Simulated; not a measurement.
# MgNH2Cl (SMILES [NH2][Mg][Cl]) at CCSD(T)/def2-SVPD

What is the vertical ionisation energy of MgNH2Cl at CCSD(T)/def2-SVPD? 

The calculation is run with an electronic-structure code.

78 further runs of the same task are left out: 78 set aside as unsound or not needed. Runs told in other sessions of the task aren't counted.

## 1. The system as given

MgNH2Cl has 5 atoms, charge 0, and is taken as a singlet. SMILES: `[NH2][Mg][Cl]`. The coordinates come from a PBE0-D4/def2-TZVP relaxation.

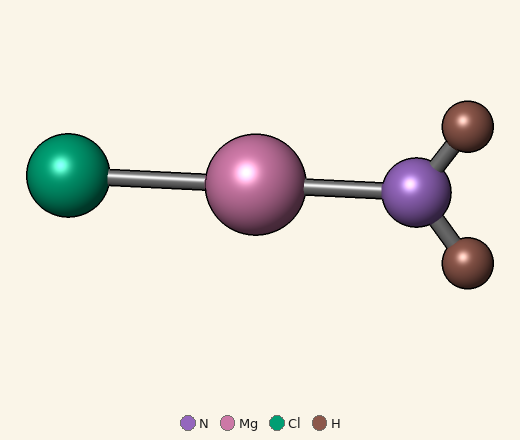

The structure, seen from a chosen angle (nitrogen purple, magnesium pink, chlorine teal, hydrogen brown).

## 2. The energy at CCSD(T)/def2-SVPD

job.yaml

```yaml
crystal:
  periodic: [false, false, false]
  atoms:
    - {symbol: N, position_ang: [-0.617700, 0.544600, -0.444600]}
    - {symbol: Mg, position_ang: [0.624500, -0.561800, 0.418000]}
    - {symbol: Cl, position_ang: [2.072300, -1.850800, 1.423300]}
    - {symbol: H, position_ang: [-0.787700, 1.519100, -0.248100]}
    - {symbol: H, position_ang: [-1.241500, 0.275300, -1.190000]}
basis:
  gaussian:
    orbitals: def2-SVPD
scf:
  omitted_lower_state_checks: [cluster_reference, increment]
correlation:
  method: ccsd_t
  frozen_orbitals: {Cl: 5, H: 0, Mg: 1, "N": 1}
accuracy: high
```

Run with:

```sh
$ dft run job.yaml --threads 1 --pin off --max-ram 2610MiB --events-out events.jsonl --progress --plain --runs-dir runs
```

Standard output, shortened:

```text
Warning: RAYON_NUM_THREADS=1 ignored (pool sized by the plan → 1); use --threads N
Functional definition: HF
  name "HF"
[...]
1539 factors; integrals over basis functions are off by at most 3.7e-9 eV
[...]
mean field -19444.69763605 eV, -714.5794580352 hartree, gradient 1.4e-8 eV, S^2 0.000000; 0 other end points of the search recorded, 0 dependent functions left out
7 core orbitals not correlated: weight in the atoms' cores, before any rotation towards them, 1.000 or more for the frozen orbitals, at most 0.000 for the correlated occupied ones
reference -19444.69763605 eV, -714.5794580352 hartree; 12, 12 occupied and 65, 65 virtual orbitals, 1539 factors
second order -10.14350165 eV of doubles, -0.00000000 eV of singles
cycle   1  -10.50566903 eV  change   -3.6e-1 eV  update   6.6e-2
[...]
cycle  20  -10.75240893 eV  change  -2.2e-10 eV  update   2.2e-9
perturbative correction -0.29859007 eV, -0.0109729825 hartree
Total energy: -19455.74863504 eV, -714.9855747577 hartree
Checks for a lower state left out: cluster_reference, increment
```

Wall time 14 s (1 thread of Arm Neoverse V1, shared host); peak memory 0.44 GiB.

## 3. The doublet cation

run.yaml

```yaml
crystal:
  periodic: [false, false, false]
  atoms:
    - symbol: N
      position_ang: [-0.617700, 0.544600, -0.444600]
    - symbol: Mg
      position_ang: [0.624500, -0.561800, 0.418000]
    - symbol: Cl
      position_ang: [2.072300, -1.850800, 1.423300]
    - symbol: H
      position_ang: [-0.787700, 1.519100, -0.248100]
    - symbol: H
      position_ang: [-1.241500, 0.275300, -1.190000]
basis:
  gaussian: {orbitals: def2-SVPD}
total_charge: 1
magnetization: {spin_polarized: true, initial_magnetization: 1}
correlation: {method: ccsd_t, frozen_orbitals: {Cl: 5, H: 0, Mg: 1, "N": 1}}
accuracy: high
scf: {omitted_lower_state_checks: [cluster_reference, increment]}
```

Run with:

```sh
$ dft run run.yaml --threads 1 --pin off --max-ram 2610MiB --events-out events.jsonl --progress --plain --runs-dir runs
```

Standard output, shortened:

```text
Warning: RAYON_NUM_THREADS=1 ignored (pool sized by the plan → 1); use --threads N
[... 2 set-up lines as earlier in the session ...]
[...]
1539 factors; integrals over basis functions are off by at most 3.7e-9 eV
[...]
mean field -19436.94656468 eV, -714.2946114165 hartree, gradient 2.1e-8 eV, S^2 0.758256; 2 other end points of the search recorded, 0 dependent functions left out
7 core orbitals not correlated: weight in the atoms' cores, before any rotation towards them, 1.000 or more for the frozen orbitals, at most 0.000 for the correlated occupied ones
reference -19436.94656468 eV, -714.2946114165 hartree; 12, 11 occupied and 65, 66 virtual orbitals, 1539 factors
second order -8.61508191 eV of doubles, -0.00000000 eV of singles
cycle   1  -9.22205614 eV  change   -6.1e-1 eV  update   5.6e-2
[...]
cycle  25  -9.44790243 eV  change   8.3e-10 eV  update   1.2e-9
perturbative correction -0.21892374 eV, -0.0080452992 hartree
Total energy: -19446.61339085 eV, -714.6498607259 hartree
Checks for a lower state left out: cluster_reference, increment
```

Run time: 53 s. Hardware: 1 thread of Arm Neoverse V1, shared host; peak memory 0.83 GiB.

## 4. What came out

Level: CCSD(T)/def2-SVPD, 7 core orbitals frozen.

```
                                                    quantity          value
                               singlet MgNH2Cl: total energy  -714.98557 Eh
singlet MgNH2Cl: correlation energy (7 core orbitals frozen)     -406.1 mEh
                             singlet MgNH2Cl: (T) correction     -10.97 mEh
                              singlet MgNH2Cl: T1 diagnostic          0.010
                                doublet cation: total energy  -714.64986 Eh
 doublet cation: correlation energy (7 core orbitals frozen)     -355.2 mEh
                              doublet cation: (T) correction      -8.05 mEh
           doublet cation: ⟨S²⟩ of the reference determinant          0.758
                               doublet cation: T1 diagnostic          0.009
          vertical ionisation energy (to the doublet cation)       9.135 eV
```

Removing an electron at fixed nuclei costs 9.14 eV (211 kcal/mol). The triples (singlet MgNH2Cl) make up 2.7 % of the correlation energy. The triples (doublet cation) make up 2.3 % of the correlation energy.
